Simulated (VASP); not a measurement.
# InGa₃N₄: zone-centre modes as displacements

InGa₃N₄ (space group Pm, No. 6). The arrows show how the atoms move in one of the vibrations at the zone centre; half a period later all arrows turn round. Modes computed with LDA in VASP, at the computed lattice constants.

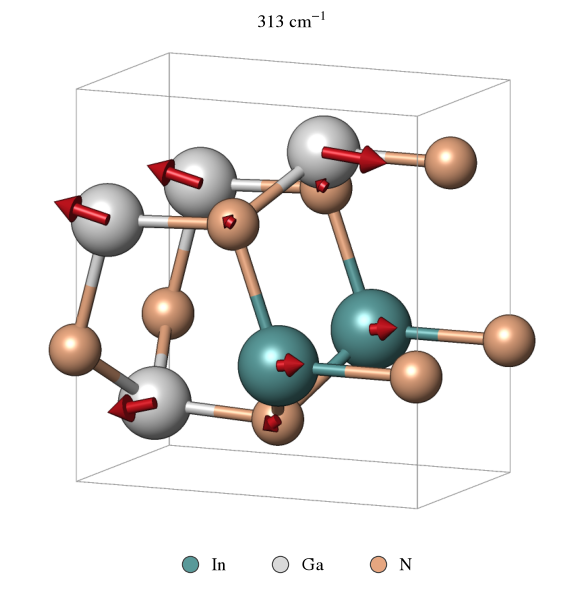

The mode at 313 cm⁻¹: Ga has 88 % of the kinetic energy.

This is a hypothetical crystal: its structure was drawn up for calculations, not measured.

Run time: 27 min on 16 MPI ranks of Intel Xeon Platinum 8488C (Sapphire Rapids), shared host (VASP, finite displacements, LDA, InGa3N4, 8 atoms, k-mesh 8×8×4, cutoff 560 eV).
